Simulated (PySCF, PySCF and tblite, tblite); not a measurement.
# C5H9NS: a path driven as rotation about a bond, and NMR exchange

Aim: the barrier and rate of rotation about a bond in C5H9NS (`CN(C)/C=C\C=S`), and what it does to NMR lines.

Programs: PySCF 2.14.0 with density-fitted response routines of our own, and tblite 0.8.0. All values are computed, except where a source is named. Atoms count from 0 throughout.

## 1. The molecule as given

16 atoms, charge 0, multiplicity 1; geometry from: force field or distance geometry start.

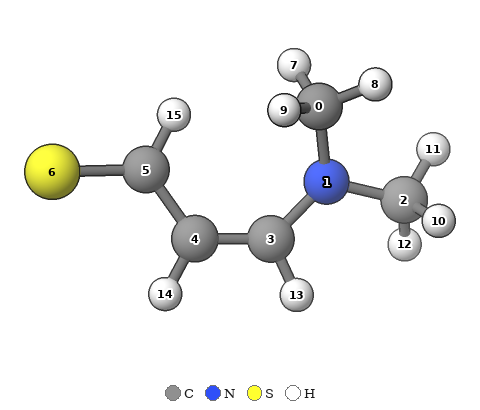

The starting geometry (carbon grey, nitrogen blue, sulfur yellow, hydrogen white), atoms numbered.

## 2. GFN2-xTB relaxation, start minimum

Job settings and geometry (Å):

```
{"job": {"xc": "GFN2-xTB", "basis": "xTB", "kind": "relax"}, "charge": 0, "multiplicity": 1}
C     -0.538500    -1.271400     0.541100
N     -0.722900     0.067100    -0.050100
C     -2.109500     0.470400    -0.182600
C      0.297000     1.009900    -0.141900
C      1.631500     0.929000    -0.199600
C      2.413500    -0.318700    -0.318000
S      4.093100    -0.379200    -0.229900
H     -0.290200    -1.986100    -0.236600
H     -1.460600    -1.616700     1.032000
H      0.232200    -1.275200     1.311500
H     -2.511700     0.831700     0.770200
H     -2.741400    -0.366500    -0.524900
H     -2.224800     1.275100    -0.918100
H     -0.113200     2.011500    -0.153900
H      2.201000     1.863300    -0.238400
H      1.837000    -1.235300    -0.472200
```

Run with:

```bash
$ OMP_NUM_THREADS=1 python ens_run.py task.json out
```

This one command runs the whole study; its stages follow in the order run.

Output:

```text
step      E/eV     max force
  0    -582.56735    2.939
  1    -582.70847    1.356
  2    -582.75675    0.648
  3    -582.79263    0.657
  4    -582.80734    0.498
  5    -582.82019    0.370
  6    -582.82873    0.306
  7    -582.83797    0.314
  8    -582.84337    0.228
  9    -582.84672    0.152
 10    -582.84898    0.133
 11    -582.85128    0.164
 12    -582.85383    0.182
 13    -582.85655    0.135
 14    -582.85903    0.113
 15    -582.86097    0.091
 16    -582.86238    0.091
 17    -582.86347    0.086
 18    -582.86442    0.083
 19    -582.86537    0.073
 20    -582.86628    0.067
 21    -582.86701    0.056
 22    -582.86749    0.057
 23    -582.86786    0.056
 24    -582.86827    0.050
 25    -582.86875    0.059
 26    -582.86924    0.057
 27    -582.86973    0.064
 28    -582.87037    0.071
 29    -582.87130    0.095
 30    -582.87246    0.107
 31    -582.87351    0.085
 32    -582.87414    0.048
 33    -582.87454    0.045
 34    -582.87499    0.055
 35    -582.87549    0.067
 36    -582.87591    0.069
 37    -582.87627    0.065
 38    -582.87674    0.057
 39    -582.87743    0.072
 40    -582.87829    0.084
 41    -582.87909    0.078
 42    -582.87974    0.060
 43    -582.88028    0.051
 44    -582.88081    0.047
 45    -582.88122    0.041
 46    -582.88148    0.033
 47    -582.88171    0.041
 48    -582.88189    0.045
 49    -582.88206    0.033
 50    -582.88220    0.026
 51    -582.88243    0.037
 52    -582.88270    0.059
 53    -582.88326    0.080
 54    -582.88390    0.074
 55    -582.88452    0.040
 56    -582.88477    0.025
 57    -582.88487    0.024
 58    -582.88495    0.028
 59    -582.88507    0.032
 60    -582.88526    0.030
 61    -582.88548    0.041
 62    -582.88575    0.045
 63    -582.88609    0.042
 64    -582.88645    0.042
 65    -582.88680    0.040
 66    -582.88713    0.043
 67    -582.88741    0.047
 68    -582.88763    0.040
 69    -582.88779    0.026
 70    -582.88787    0.034
 71    -582.88793    0.018
 72    -582.88798    0.015
 73    -582.88804    0.019
 74    -582.88808    0.017
 75    -582.88815    0.017
 76    -582.88822    0.021
 77    -582.88831    0.021
 78    -582.88841    0.024
 79    -582.88852    0.026
 80    -582.88861    0.023
 81    -582.88868    0.014
 82    -582.88872    0.015
 83    -582.88875    0.013
 84    -582.88879    0.011
 85    -582.88882    0.013
 86    -582.88884    0.013
 87    -582.88886    0.013
 88    -582.88889    0.014
 89    -582.88893    0.013
 90    -582.88897    0.015
 91    -582.88902    0.021
 92    -582.88906    0.021
 93    -582.88911    0.018
 94    -582.88917    0.016
 95    -582.88923    0.021
 96    -582.88928    0.017
 97    -582.88930    0.012
 98    -582.88932    0.008
 99    -582.88933    0.007
100    -582.88934    0.008
101    -582.88935    0.006
102    -582.88935    0.005
103    -582.88935    0.005
104    -582.88936    0.005
105    -582.88936    0.004
106    -582.88936    0.004
107    -582.88937    0.003
```

Relaxing gained 0.322 eV and moved the atoms by 0.25 Å on average (rms).

## 3. Relaxed scan, rotation

Job settings and geometry (Å):

```
{"job": {"xc": "GFN2-xTB", "basis": "xTB", "coordinate": [["t", [3, 4, 5, 6], 0.25], ["t", [3, 4, 5, 15], 0.25], ["t", [14, 4, 5, 6], 0.25], ["t", [14, 4, 5, 15], 0.25]], "kind": "drive"}, "charge": 0, "multiplicity": 1}
C     -0.520293    -1.219046     0.536309
N     -0.742622     0.122666     0.063476
C     -2.121718     0.490858    -0.129351
C      0.244803     0.986546    -0.224465
C      1.601105     0.820887    -0.267731
C      2.388331    -0.339358    -0.199922
S      4.033989    -0.298940    -0.238331
H     -0.328388    -1.912844    -0.287633
H     -1.406978    -1.559071     1.071212
H      0.327094    -1.234462     1.221064
H     -2.676478     0.394487     0.808174
H     -2.588970    -0.160250    -0.873907
H     -2.197789     1.519112    -0.474885
H     -0.117623     1.986781    -0.430804
H      2.168592     1.730499    -0.415315
H      1.929349    -1.318923    -0.169301
```

Output:

```text
point  coordinate     E/eV
  0    -71.200     -582.86168
  1    -56.600     -582.78311
  2    -42.000     -582.66164
  3    -27.100     -582.51430
  4    -11.800     -582.36851
  5      4.400     -582.30421
  6     20.600     -582.44413
  7     35.800     -582.63548
  8     50.300     -582.77885
  9     64.700     -582.86091
 10     78.900     -582.85923
 11     93.300     -582.77964
```

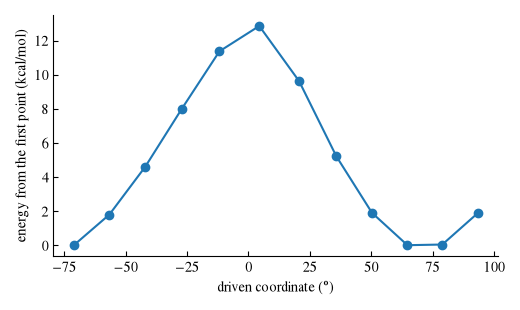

Energy along the scan.

## 4. Nudged elastic band, leg 1

Changed since step 3:

```diff
@@ -1,2 +1,2 @@
-{"job": {"xc": "GFN2-xTB", "basis": "xTB", "coordinate": [["t", [3, 4, 5, 6], 0.25], ["t", [3, 4, 5, 15], 0.25], ["t", [14, 4, 5, 6], 0.25], ["t", [14, 4, 5, 15], 0.25]], "kind": "drive"}, "charge": 0, "multiplicity": 1}
+{"job": {"xc": "GFN2-xTB", "basis": "xTB", "kind": "neb"}, "charge": 0, "multiplicity": 1}
 C     -0.520293    -1.219046     0.536309
```

Output:

```text
image   E - E0 / eV
  0       0.0000
  1       0.1409
  2       0.5867
  3       0.3230
  4       0.0958
  5       0.0469
  6       0.0161
```

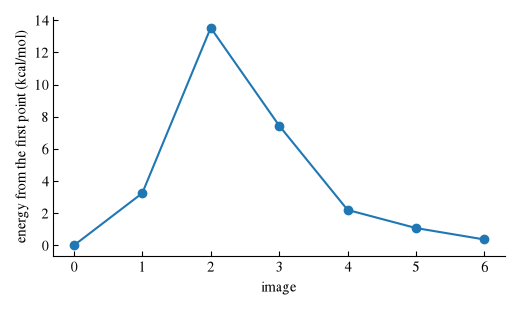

Energy along the band.

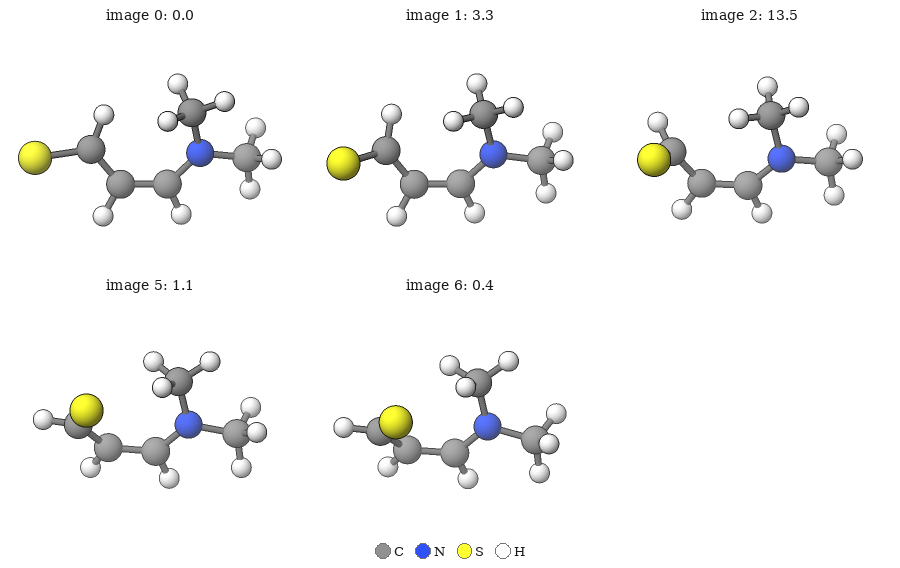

Images along the band, with energies in kcal/mol.

## 5. Saddle search, leg 1

Job settings and geometry (Å):

```
{"job": {"xc": "GFN2-xTB", "basis": "xTB", "kind": "saddle"}, "charge": 0, "multiplicity": 1}
C     -0.457716    -1.194676     0.508388
N     -0.711665     0.191650     0.213494
C     -2.106226     0.515482     0.045529
C      0.231530     0.989612    -0.365408
C      1.544007     0.786176    -0.541625
C      2.395130    -0.345566    -0.199051
S      3.198555    -0.523684     1.201473
H     -0.596002    -1.835594    -0.372539
H     -1.148290    -1.523377     1.285701
H      0.557415    -1.316817     0.873938
H     -2.642191     0.298306     0.972511
H     -2.567175    -0.069178    -0.761081
H     -2.224936     1.572668    -0.180777
H     -0.164783     1.942074    -0.692052
H      2.108063     1.589565    -1.001137
H      2.584284    -1.076640    -0.987362
```

Output:

```text
step      E/eV     max force
  0    -582.30267   0.0412
  1    -582.30568   0.1430
  2    -582.30493   0.0367
  3    -582.30690   0.0469
  4    -582.30763   0.1075
  5    -582.30747   0.0128
  6    -582.30810   0.0179
  7    -582.30848   0.0285
  8    -582.30878   0.0219
  9    -582.30895   0.0356
 10    -582.30893   0.0245
 11    -582.30902   0.0210
 12    -582.30905   0.0081
 13    -582.30905   0.0010
lowest wavenumbers (cm-1): -369.5 61.5 96.6 137.8 156.0 210.2
```

Point group C1; 1 imaginary mode, 370i cm⁻¹, carried by H15, H14, C5, S6. Steps downhill from it reached both ends.

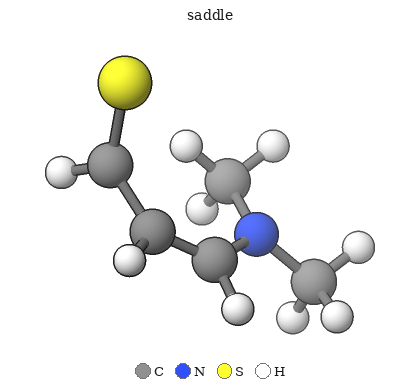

The saddle point.

## 6. Shieldings, start: BP86/pcSseg-1 in chloroform

Job settings and geometry (Å):

```
{"job": {"kind": "nmr", "xc": "BP86", "basis": "pcSseg-1", "solvent": "chloroform", "pop": false}, "charge": 0, "multiplicity": 1}
C     -0.520293    -1.219046     0.536309
N     -0.742622     0.122666     0.063476
C     -2.121718     0.490858    -0.129351
C      0.244803     0.986546    -0.224465
C      1.601105     0.820887    -0.267731
C      2.388331    -0.339358    -0.199922
S      4.033989    -0.298940    -0.238331
H     -0.328388    -1.912844    -0.287633
H     -1.406978    -1.559071     1.071212
H      0.327094    -1.234462     1.221064
H     -2.676478     0.394487     0.808174
H     -2.588970    -0.160250    -0.873907
H     -2.197789     1.519112    -0.474885
H     -0.117623     1.986781    -0.430804
H      2.168592     1.730499    -0.415315
H      1.929349    -1.318923    -0.169301
```

Output:

```text
coarse grid: 13696 points
cycle   1  E = -648.7296573205  dE =  7.087e-01  |g| = 5.048e-01  |ddm| = 3.710e+00
cycle   2  E = -648.5412176524  dE =  1.884e-01  |g| = 9.634e-01  |ddm| = 1.703e+00
cycle   3  E = -648.7798355350  dE = -2.386e-01  |g| = 3.116e-01  |ddm| = 1.307e+00
cycle   4  E = -648.8055542503  dE = -2.572e-02  |g| = 8.062e-02  |ddm| = 4.128e-01
cycle   5  E = -648.8071571271  dE = -1.603e-03  |g| = 4.291e-02  |ddm| = 1.485e-01
cycle   6  E = -648.8076363575  dE = -4.792e-04  |g| = 9.497e-03  |ddm| = 5.268e-02
cycle   7  E = -648.8076498995  dE = -1.354e-05  |g| = 6.014e-03  |ddm| = 1.401e-02
cycle   8  E = -648.8076600429  dE = -1.014e-05  |g| = 9.052e-04  |ddm| = 7.066e-03
cycle   9  E = -648.8076602378  dE = -1.950e-07  |g| = 2.496e-04  |ddm| = 1.154e-03
final grid: 127128 points
cycle  10  E = -648.8661407179  dE = -5.718e-05  |g| = 6.006e-03  |ddm| = 4.720e-02
cycle  11  E = -648.8661131456  dE =  2.757e-05  |g| = 1.105e-02  |ddm| = 1.590e-02
cycle  12  E = -648.8661450028  dE = -3.186e-05  |g| = 3.930e-03  |ddm| = 1.638e-02
cycle  13  E = -648.8661497702  dE = -4.767e-06  |g| = 4.990e-04  |ddm| = 4.910e-03
cycle  14  E = -648.8661497945  dE = -2.429e-08  |g| = 3.167e-04  |ddm| = 8.873e-04
cycle  15  E = -648.8661498387  dE = -4.418e-08  |g| = 8.147e-05  |ddm| = 3.494e-04
cycle  16  E = -648.8661498402  dE = -1.537e-09  |g| = 3.221e-05  |ddm| = 9.253e-05
cycle  17  E = -648.8661498405  dE = -2.983e-10  |g| = 9.853e-06  |ddm| = 4.395e-05
converged SCF energy = -648.8661498405

GIAO shielding tensors (ppm)
atom      isotropic    diamagn.    paramagn.     s11        s22        s33       span
  0 C      138.621     249.809    -111.188    116.741    124.484    174.638     57.897
  1 N      119.960     330.859    -210.899     26.941    148.587    184.352    157.410
  2 C      132.146     245.760    -113.614     97.153    118.282    181.002     83.850
  3 C       39.735     255.253    -215.518    -51.046     56.527    113.723    164.768
  4 C       57.523     252.823    -195.300    -35.414     88.854    119.129    154.544
  5 C      -29.827     253.597    -283.424   -154.655    -86.979    152.153    306.808
  6 S     -152.915    1055.990   -1208.905  -1020.146    -68.472    629.873   1650.019
  7 H       28.128      31.137      -3.009     24.902     25.580     33.901      8.999
  8 H       28.583      30.432      -1.849     24.284     27.917     33.549      9.264
  9 H       28.055      32.063      -4.008     24.607     27.068     32.491      7.885
 10 H       28.313      28.784      -0.471     24.779     26.164     33.994      9.215
 11 H       28.153      28.833      -0.680     24.473     26.008     33.979      9.506
 12 H       28.426      29.542      -1.116     24.832     27.149     33.298      8.466
 13 H       25.327      32.282      -6.955     21.544     24.208     30.227      8.683
 14 H       25.277      31.209      -5.932     22.954     23.889     28.989      6.035
 15 H       21.342      32.253     -10.911     15.713     18.539     29.775     14.062
```

Wall time 16 s (1 thread of INTEL XEON PLATINUM 8581C at 2.10GHz, shared host); peak memory 0.72 GiB.

In short: HOMO -4.77 eV, LUMO -2.62 eV; dipole 10.50 D.

## 7. Shieldings, saddle of leg 1: BP86/pcSseg-1 in chloroform

Job settings and geometry (Å):

```
{"job": {"kind": "nmr", "xc": "BP86", "basis": "pcSseg-1", "solvent": "chloroform", "pop": false}, "charge": 0, "multiplicity": 1}
C     -0.465834    -1.206419     0.476547
N     -0.702402     0.189298     0.214922
C     -2.095891     0.523546     0.057387
C      0.232026     0.978506    -0.393555
C      1.545309     0.777551    -0.558442
C      2.394420    -0.330332    -0.139072
S      3.161678    -0.418094     1.290768
H     -0.821086    -1.837737    -0.348840
H     -0.992254    -1.498978     1.386946
H      0.596464    -1.383146     0.618412
H     -2.645054     0.192687     0.940660
H     -2.537763     0.037331    -0.822928
H     -2.216617     1.600152    -0.040398
H     -0.173973     1.914563    -0.754504
H      2.108721     1.563125    -1.047590
H      2.612257    -1.102053    -0.880314
```

Output:

```text
coarse grid: 13696 points
cycle   1  E = -648.7068188047  dE =  7.063e-01  |g| = 4.858e-01  |ddm| = 3.707e+00
cycle   2  E = -648.6575352372  dE =  4.928e-02  |g| = 6.510e-01  |ddm| = 1.112e+00
cycle   3  E = -648.7670433519  dE = -1.095e-01  |g| = 1.512e-01  |ddm| = 7.009e-01
cycle   4  E = -648.7718450385  dE = -4.802e-03  |g| = 6.754e-02  |ddm| = 1.976e-01
cycle   5  E = -648.7728941912  dE = -1.049e-03  |g| = 2.351e-02  |ddm| = 7.753e-02
cycle   6  E = -648.7730275875  dE = -1.334e-04  |g| = 9.590e-03  |ddm| = 2.847e-02
cycle   7  E = -648.7730518303  dE = -2.424e-05  |g| = 2.549e-03  |ddm| = 1.208e-02
cycle   8  E = -648.7730532926  dE = -1.462e-06  |g| = 7.372e-04  |ddm| = 2.774e-03
final grid: 127128 points
cycle   9  E = -648.8311538916  dE = -4.673e-05  |g| = 5.891e-03  |ddm| = 3.144e-02
cycle  10  E = -648.8311314548  dE =  2.244e-05  |g| = 1.043e-02  |ddm| = 1.435e-02
cycle  11  E = -648.8311594507  dE = -2.800e-05  |g| = 3.351e-03  |ddm| = 1.216e-02
cycle  12  E = -648.8311627245  dE = -3.274e-06  |g| = 4.237e-04  |ddm| = 3.360e-03
cycle  13  E = -648.8311627442  dE = -1.975e-08  |g| = 3.282e-04  |ddm| = 7.320e-04
cycle  14  E = -648.8311627705  dE = -2.624e-08  |g| = 5.966e-05  |ddm| = 3.152e-04
cycle  15  E = -648.8311627713  dE = -7.691e-10  |g| = 2.206e-05  |ddm| = 7.287e-05
converged SCF energy = -648.8311627713

GIAO shielding tensors (ppm)
atom      isotropic    diamagn.    paramagn.     s11        s22        s33       span
  0 C      139.646     249.608    -109.962    118.688    123.512    176.736     58.048
  1 N      179.250     327.845    -148.596    136.471    181.515    219.763     83.291
  2 C      136.111     245.842    -109.730    107.598    117.408    183.329     75.731
  3 C       46.916     253.537    -206.622    -27.421     58.800    109.367    136.788
  4 C       69.154     257.731    -188.577     12.285     91.306    103.872     91.587
  5 C     -104.322     255.558    -359.880   -261.398   -190.562    138.994    400.391
  6 S     -711.063    1056.526   -1767.589  -2237.797   -553.984    658.591   2896.387
  7 H       29.182      31.119      -1.937     26.015     26.693     34.840      8.825
  8 H       29.163      30.708      -1.545     25.415     27.030     35.043      9.629
  9 H       27.636      32.764      -5.128     21.401     27.981     33.526     12.125
 10 H       28.908      29.096      -0.188     25.068     26.700     34.956      9.888
 11 H       28.775      29.262      -0.487     24.971     26.623     34.732      9.761
 12 H       28.760      29.600      -0.840     25.158     26.967     34.154      8.996
 13 H       26.073      32.252      -6.179     23.454     25.868     28.897      5.442
 14 H       26.562      30.357      -3.795     24.867     26.797     28.022      3.155
 15 H       18.913      28.959     -10.046     14.530     19.781     22.427      7.897
```

Run time: 15 s. Hardware: 1 thread of INTEL XEON PLATINUM 8581C at 2.10GHz, shared host; peak memory 0.73 GiB.

This run: HOMO -4.65 eV, LUMO -3.28 eV; dipole 4.56 D.

## 8. Shieldings, end: BP86/pcSseg-1 in chloroform

Job settings and geometry (Å):

```
{"job": {"kind": "nmr", "xc": "BP86", "basis": "pcSseg-1", "solvent": "chloroform", "pop": false}, "charge": 0, "multiplicity": 1}
C     -0.482540    -1.277870     0.322047
N     -0.721535     0.100746     0.013774
C     -2.016862     0.616501     0.370839
C      0.178668     0.871986    -0.600513
C      1.513195     0.629441    -0.820355
C      2.416217    -0.170088    -0.107956
S      2.290607    -0.702817     1.452721
H      0.114158    -1.729794    -0.471843
H     -1.433551    -1.799980     0.406948
H      0.087257    -1.397997     1.254239
H     -2.157040     0.557024     1.453156
H     -2.807647     0.035039    -0.111403
H     -2.109720     1.657197     0.067684
H     -0.237977     1.770085    -1.045499
H      1.958163     1.216061    -1.616289
H      3.379505    -0.333857    -0.584471
```

Output:

```text
coarse grid: 13696 points
cycle   1  E = -648.7261405123  dE =  7.332e-01  |g| = 5.041e-01  |ddm| = 3.701e+00
cycle   2  E = -648.5596074686  dE =  1.665e-01  |g| = 9.324e-01  |ddm| = 1.586e+00
cycle   3  E = -648.7774131670  dE = -2.178e-01  |g| = 2.993e-01  |ddm| = 1.213e+00
cycle   4  E = -648.8007559878  dE = -2.334e-02  |g| = 7.136e-02  |ddm| = 3.663e-01
cycle   5  E = -648.8019033630  dE = -1.147e-03  |g| = 3.602e-02  |ddm| = 1.095e-01
cycle   6  E = -648.8022146092  dE = -3.112e-04  |g| = 7.256e-03  |ddm| = 3.746e-02
cycle   7  E = -648.8022228628  dE = -8.254e-06  |g| = 4.141e-03  |ddm| = 9.954e-03
cycle   8  E = -648.8022276057  dE = -4.743e-06  |g| = 9.005e-04  |ddm| = 5.132e-03
final grid: 127128 points
cycle   9  E = -648.8602792375  dE = -4.520e-05  |g| = 7.216e-03  |ddm| = 3.346e-02
cycle  10  E = -648.8602218869  dE =  5.735e-05  |g| = 1.514e-02  |ddm| = 2.369e-02
cycle  11  E = -648.8602901894  dE = -6.830e-05  |g| = 3.234e-03  |ddm| = 2.160e-02
cycle  12  E = -648.8602933872  dE = -3.198e-06  |g| = 5.658e-04  |ddm| = 4.100e-03
cycle  13  E = -648.8602934384  dE = -5.119e-08  |g| = 3.347e-04  |ddm| = 8.437e-04
cycle  14  E = -648.8602934678  dE = -2.940e-08  |g| = 6.956e-05  |ddm| = 3.979e-04
cycle  15  E = -648.8602934691  dE = -1.377e-09  |g| = 2.224e-05  |ddm| = 9.397e-05
cycle  16  E = -648.8602934693  dE = -1.289e-10  |g| = 7.963e-06  |ddm| = 2.834e-05
converged SCF energy = -648.8602934693

GIAO shielding tensors (ppm)
atom      isotropic    diamagn.    paramagn.     s11        s22        s33       span
  0 C      132.191     249.340    -117.149    103.769    126.409    166.395     62.625
  1 N      116.631     329.457    -212.825     32.303    114.212    203.379    171.076
  2 C      133.695     245.614    -111.919    100.080    118.005    183.001     82.921
  3 C       31.470     254.980    -223.509    -54.535     30.894    118.053    172.589
  4 C       62.665     255.532    -192.867    -40.007     84.600    143.401    183.408
  5 C      -21.683     254.833    -276.516   -140.991    -73.398    149.340    290.331
  6 S     -182.672    1059.010   -1241.682  -1200.698    -20.446    673.127   1873.825
  7 H       30.126      31.666      -1.539     25.474     27.561     37.344     11.870
  8 H       28.246      30.468      -2.223     23.703     27.990     33.045      9.342
  9 H       27.220      29.844      -2.624     22.658     25.777     33.225     10.568
 10 H       28.292      28.544      -0.252     23.670     26.547     34.658     10.989
 11 H       28.161      28.531      -0.370     24.689     25.580     34.213      9.524
 12 H       28.484      29.196      -0.712     24.524     27.054     33.874      9.350
 13 H       24.718      31.748      -7.030     20.549     25.045     28.559      8.010
 14 H       25.162      30.243      -5.081     22.704     25.057     27.724      5.020
 15 H       22.019      27.809      -5.789     18.758     20.263     27.037      8.279
```

Wall time 16 s (1 thread of INTEL XEON PLATINUM 8581C at 2.10GHz, shared host); peak memory 0.7 GiB.

This run: HOMO -4.70 eV, LUMO -2.56 eV; dipole 7.21 D.

(Continued in part 2 of 2.)

Hardware used for the timed runs behind this: one thread of Intel Xeon Platinum 8581C. The machines were shared with other jobs.
